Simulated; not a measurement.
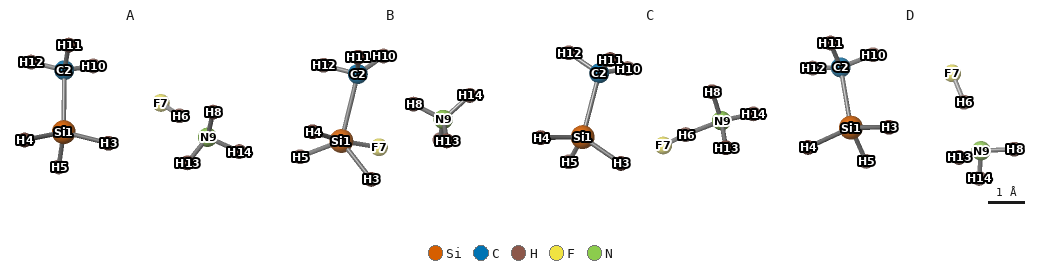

4 geometries from one relaxation of CH$_{10}$FNSi (started from a transition state, displaced along its imaginary mode), in shuffled order. The picture is a ball-and-stick view, seen face on.

Theory: RKS PBE0-D4/def2-TZVP. (force threshold 0.005 eV/Å; at most 200 steps)

Put them in the order of the run, from the start to the converged end.

B, C, A, D. They are steps 0, 8, 33, 75, at +171.8 kJ/mol, +11.0 kJ/mol, +1.52 kJ/mol relative to the last. The largest moves after the best rigid fit, 2.62 Å, are those of F7 and H8. Largest moves by element: H 2.62 Å, F 2.60 Å, C 1.08 Å, N 1.06 Å, Si 0.79 Å. Some distances before and after: Si1–F7 1.796 → 3.698 Å, H6–F7 1.919 → 0.969 Å, H6–N9 1.037 → 1.613 Å, Si1–C2 1.953 → 1.862 Å. New bonds form: H6–F7 (1.92 → 0.97 Å). Bonds break: H6–N9 (1.04 → 1.61 Å), Si1–F7 (1.80 → 3.70 Å). Bond angles that change, for instance: C2–Si1–H4 86.7° → 112.2°, Si1–C2–H12 90.0° → 110.6°, Si1–C2–H10 126.4° → 109.2°. The energy falls by 171.8 kJ/mol in 61 accepted moves (75 points after the start). The largest force component goes from 4.6 to 0.0012 eV/Å. The line search rejected the trial steps at points 10, 23, 28, 29, 32, 37, 40, 41 and more of the run, counted from 0. The forces were under the threshold at step 53 (counted from 0), but the run went on from there.

The PBE0-D4/def2-TZVP run behind this (14 atoms in its input) took 1.9 min on 8 threads of Intel Xeon Platinum 8375C. Launch command: `dft run in.yaml --threads 8 --pin off --events-out ev --progress --plain --max-ram 19148MiB`. The host was shared, and the program was a development build.
